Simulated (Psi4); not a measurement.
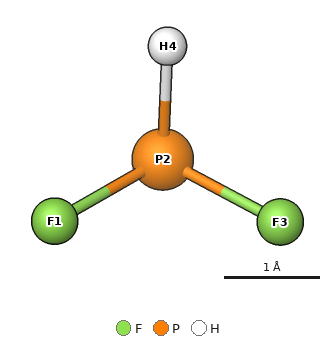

Figure 1. The structure as given in the input (ball-and-stick view, seen on its broad side; atoms are numbered from 1 in the order of the input). Bond lengths as drawn: F–P 1.62 Å and H–P 1.42 Å.

**PHF$_{2}$: single-point calculation (part 1 of 2)**

System: PHF$_{2}$ (difluorophosphine), SMILES FPF.
Method: DLPNO-MP2/may-cc-pVTZ, RHF (Psi4 1.11).

The geometry comes from this level: GFN2-xTB.

What the program printed
```
=> Loading Basis Set <=

    Name: MAY-CC-PVTZ
    Role: ORBITAL
    Keyword: BASIS

         ---------------------------------------------------------
                                   SCF
                              RHF Reference
                        1 Threads,   1525 MiB Core
         ---------------------------------------------------------

  ==> Geometry <==

    Molecular point group: c1
    Full point group: C1

    Geometry (in Angstrom), charge = 0, multiplicity = 1:

       Center              X                  Y                   Z               Mass
    ------------   -----------------  -----------------  -----------------  -----------------
         F            1.203555070974     0.462969788180     0.065968668080    18.998403162730
         P           -0.017944929026    -0.573930211820    -0.149981331920    30.973761998420
         F           -1.174304929026     0.524569788180     0.114378668080    18.998403162730
         H            0.000115070974    -0.977250211820     1.209708668080     1.007825032230

  Running in c1 symmetry.

  Rotational constants: A =      0.73525  B =      0.30261  C =      0.22550 [cm^-1]
  Rotational constants: A =  22042.27510  B =   9071.98574  C =   6760.21806 [MHz]
  Nuclear repulsion =  116.320293508718024

  Charge       = 0
  Multiplicity = 1
  Electrons    = 34
  Nalpha       = 17
  Nbeta        = 17

  ==> Algorithm <==

  SCF Algorithm Type is DF.
  DIIS enabled.
  MOM disabled.
  Fractional occupation disabled.
  Guess Type is SAD.
  Energy threshold   = 1.00e-08
  Density threshold  = 1.00e-08
  Integral threshold = 1.00e-12

  ==> Primary Basis <==

  Basis Set: MAY-CC-PVTZ
    Blend: MAY-CC-PVTZ
    Number of shells: 44
    Number of basis functions: 120
    Number of Cartesian functions: 136
    Spherical Harmonics?: true
    Max angular momentum: 3

   => Loading Basis Set <=

    Name: (MAY-CC-PVTZ AUX)
    Role: JKFIT
    Keyword: DF_BASIS_SCF

  ==> Integral Setup <==

  DFHelper Memory: AOs need 0.040 GiB; user supplied 1.118 GiB.
  SCF_SUBTYPE=INCORE selected. In-core MEM_DF algorithm will be used.
  Using in-core AOs.

  ==> MemDFJK: Density-Fitted J/K Matrices <==

    J tasked:                   Yes
    K tasked:                   Yes
    wK tasked:                   No
    Memory [MiB]:              1144
    Algorithm:                 Core
    Schwarz Cutoff:           1E-12
    Mask sparsity (%):       0.3194
    Fitting Condition:        1E-10

   => Auxiliary Basis Set <=

  Basis Set: (MAY-CC-PVTZ AUX)
    Blend: MAY-CC-PVTZ-JKFIT
    Number of shells: 106
    Number of basis functions: 336
    Number of Cartesian functions: 402
    Spherical Harmonics?: true
    Max angular momentum: 4

  Minimum eigenvalue in the overlap matrix is 1.3991485004E-03.
  Reciprocal condition number of the overlap matrix is 2.1545109585E-04.
    Using symmetric orthogonalization.

  ==> Pre-Iterations <==

  SCF Guess: Superposition of Atomic Densities via on-the-fly atomic UHF (no occupation information).

   -------------------------
    Irrep   Nso     Nmo
   -------------------------
     A        120     120
   -------------------------
    Total     120     120
   -------------------------

  ==> Iterations <==

                           Total Energy        Delta E     RMS |[F,P]|

   @DF-RHF iter SAD:  -539.66882550980927   -5.39669e+02   0.00000e+00
   @DF-RHF iter   1:  -540.27787086592639   -6.09045e-01   3.35053e-03 DIIS/ADIIS
   @DF-RHF iter   2:  -540.32039052774428   -4.25197e-02   2.18195e-03 DIIS/ADIIS
   @DF-RHF iter   3:  -540.33855850546684   -1.81680e-02   2.40509e-04 DIIS/ADIIS
   @DF-RHF iter   4:  -540.33912434493334   -5.65839e-04   4.90369e-05 DIIS
   @DF-RHF iter   5:  -540.33916053085773   -3.61859e-05   1.16870e-05 DIIS
   @DF-RHF iter   6:  -540.33916312951760   -2.59866e-06   3.68160e-06 DIIS
   @DF-RHF iter   7:  -540.33916341687325   -2.87356e-07   1.09755e-06 DIIS
   @DF-RHF iter   8:  -540.33916344798524   -3.11120e-08   2.56767e-07 DIIS
   @DF-RHF iter   9:  -540.33916344962881   -1.64357e-09   4.66649e-08 DIIS
   @DF-RHF iter  10:  -540.33916344968020   -5.13865e-11   1.37583e-08 DIIS
   @DF-RHF iter  11:  -540.33916344968407   -3.86535e-12   4.46051e-09 DIIS
  Energy and wave function converged.

  ==> Post-Iterations <==

    Orbital Energies [Eh]
    ---------------------

    Doubly Occupied:

       1A    -80.080461     2A    -26.315762     3A    -26.315715
       4A     -7.608173     5A     -5.501604     6A     -5.500736
       7A     -5.498965     8A     -1.634613     9A     -1.600233
      10A     -0.892901    11A     -0.735489    12A     -0.731620
      13A     -0.716722    14A     -0.674320    15A     -0.644241
      16A     -0.603366    17A     -0.429699

    Virtual:

      18A      0.051561    19A      0.056955    20A      0.072085
      21A      0.076680    22A      0.148309    23A      0.150390
      24A      0.206274    25A      0.221393    26A      0.232726
      27A      0.236199    28A      0.238436    29A      0.296386
      30A      0.308150    31A      0.360919    32A      0.442591
      33A      0.443444    34A      0.470519    35A      0.493340
      36A      0.526140    37A      0.541806    38A      0.563245
      39A      0.609850    40A      0.790619    41A      0.846645
      42A      0.863746    43A      1.039078    44A      1.046753
      45A      1.178155    46A      1.180482    47A      1.197511
      48A      1.212618    49A      1.251375    50A      1.302556
      51A      1.305125    52A      1.446738    53A      1.455448
      54A      1.504382    55A      1.560508    56A      1.573726
      57A      1.612506    58A      1.689009    59A      1.692475
      60A      1.740222    61A      1.849727    62A      1.880280
      63A      1.936553    64A      2.073608    65A      2.091670
      66A      2.267096    67A      2.332569    68A      2.341666
      69A      2.415969    70A      2.486280    71A      2.700575
      72A      2.726312    73A      2.734146    74A      2.766618
      75A      2.853374    76A      3.018121    77A      3.141493
      78A      3.249261    79A      3.434211    80A      3.604934
      81A      3.675373    82A      3.959697    83A      3.976715
      84A      4.203977    85A      4.282924    86A      4.296448
      87A      4.525889    88A      5.249406    89A      5.287890
      90A      5.297548    91A      5.298091    92A      5.303273
      93A      5.754492    94A      6.007621    95A      7.349738
      96A      7.357903    97A      7.376867    98A      7.376890
      99A      7.378326   100A      7.378531   101A      7.390935
     102A      7.414389   103A      7.443621   104A      7.447025
     105A      7.453826   106A      7.471042   107A      7.501856
     108A      7.514057   109A      8.862865   110A      8.909972
     111A      8.913474   112A      8.929448   113A      9.086339
     114A      9.212878   115A      9.219551   116A      9.302328
     117A      9.470535   118A      9.498652   119A     11.872107
     120A     11.939903

    Final Occupation by Irrep:
              A
    DOCC [    17 ]
    NA   [    17 ]
    NB   [    17 ]

  @DF-RHF Final Energy:  -540.33916344968407

   => Energetics <=

    Nuclear Repulsion Energy =            116.3202935087180236
    One-Electron Energy =                -982.3496718391343165
    Two-Electron Energy =                 325.6902148807322419
    Total Energy =                       -540.3391634496840652

Computation Completed

Properties will be evaluated at   0.000000,   0.000000,   0.000000 [a0]

Properties computed using the SCF density matrix

 Multipole Moments:

 ------------------------------------------------------------------------------------
     Multipole            Electronic (a.u.)      Nuclear  (a.u.)        Total (a.u.)
 ------------------------------------------------------------------------------------

 L = 1.  Multiply by 2.5417464519 to convert [e a0] to [Debye]
 Dipole X            :         -0.0079565           -0.0109747           -0.0189313
 Dipole Y            :          0.5305140           -1.3196850           -0.7891709
 Dipole Z            :         -1.0214591            1.1019271            0.0804680
 Magnitude           :                                                    0.7934886

 ------------------------------------------------------------------------------------

	total time  =          2 seconds =       0.03 minutes

  //>>>>>>>>>>>>>>>>>>>>>>>>>>>>>>>>>>>//
  //             DLPNO-MP2             //
  //<<<<<<<<<<<<<<<<<<<<<<<<<<<<<<<<<<<//

   => Loading Basis Set <=

    Name: (MAY-CC-PVTZ AUX)
    Role: RIFIT
    Keyword: DF_BASIS_MP2

   --------------------------------------------
                     DLPNO-MP2
   --------------------------------------------

  DLPNO convergence set to LOOSE.

  Detailed DLPNO thresholds and cutoffs:
    T_CUT_DO     = 2.000e-02
    T_CUT_PNO    = 1.000e-07
    T_CUT_DO_IJ  = 1.000e-05
    T_CUT_PRE    = 1.000e-06
    T_CUT_DO_PRE = 3.000e-02
    T_CUT_MKN    = 1.000e-03
    T_CUT_CLMO   = 1.000e-04
    T_CUT_CPAO   = 1.000e-04
    S_CUT        = 1.000e-08
    F_CUT        = 1.000e-05

  ==> Boys Localizer <==

    Convergence =   1.000E-12
    Maxiter     =        1000

    Iteration                   Metric       Residual
    @Boys    0   7.0931838898191977E+00              -
    @Boys    1   4.9900319247474812E+01   6.034968E+00
    @Boys    2   5.5488548263914510E+01   1.119878E-01
    @Boys    3   5.5787805680553021E+01   5.393138E-03
    @Boys    4   5.5816688892675828E+01   5.177334E-04
    @Boys    5   5.5852505694802268E+01   6.416863E-04
    @Boys    6   5.5899809147366064E+01   8.469352E-04
    @Boys    7   5.5925047180255518E+01   4.514869E-04
    @Boys    8   5.5939984057966839E+01   2.670874E-04
    @Boys    9   5.5948516521214586E+01   1.525289E-04
    @Boys   10   5.5952143298068265E+01   6.482347E-05
    @Boys   11   5.5953290866686956E+01   2.050982E-05
    @Boys   12   5.5954242958199153E+01   1.701583E-05
    @Boys   13   5.5955082863168180E+01   1.501057E-05
    @Boys   14   5.5955648848653610E+01   1.011500E-05
    @Boys   15   5.5956218985277133E+01   1.018908E-05
    @Boys   16   5.5956740403120008E+01   9.318318E-06
    @Boys   17   5.5957245414549526E+01   9.025033E-06
    @Boys   18   5.5957818608493383E+01   1.024343E-05
    @Boys   19   5.5958453483114155E+01   1.134559E-05
    @Boys   20   5.5959036946352448E+01   1.042672E-05
    @Boys   21   5.5959794107705122E+01   1.353064E-05
    @Boys   22   5.5960351804983453E+01   9.966035E-06
    @Boys   23   5.5961076109732943E+01   1.294318E-05
    @Boys   24   5.5961816774609481E+01   1.323536E-05
    @Boys   25   5.5962328135471061E+01   9.137674E-06
    @Boys   26   5.5963173132792434E+01   1.509940E-05
    @Boys   27   5.5963896325145157E+01   1.292265E-05
    @Boys   28   5.5964353509818494E+01   8.169279E-06
    @Boys   29   5.5965010128108453E+01   1.173280E-05
    @Boys   30   5.5965830220232263E+01   1.465366E-05
    @Boys   31   5.5966460819040279E+01   1.126757E-05
    @Boys   32   5.5967142769727644E+01   1.218499E-05
    @Boys   33   5.5967681794399141E+01   9.631091E-06
    @Boys   34   5.5968329737565931E+01   1.157709E-05
    @Boys   35   5.5968889114215635E+01   9.994521E-06
    @Boys   36   5.5969342503837680E+01   8.100744E-06
    @Boys   37   5.5969812220733537E+01   8.392396E-06
    @Boys   38   5.5970138154097967E+01   5.823378E-06
    @Boys   39   5.5970575827478193E+01   7.819766E-06
    @Boys   40   5.5970880057567726E+01   5.435536E-06
    @Boys   41   5.5971251520823543E+01   6.636724E-06
    @Boys   42   5.5971570994467143E+01   5.707817E-06
    @Boys   43   5.5971880683625344E+01   5.532972E-06
    @Boys   44   5.5972084782296783E+01   3.646450E-06
```

The Psi4 run behind this (4 atoms in its input) needed 3.9 s (wall time) on one thread of Intel Xeon Platinum 8375C (Ice Lake). The host was shared with other jobs.
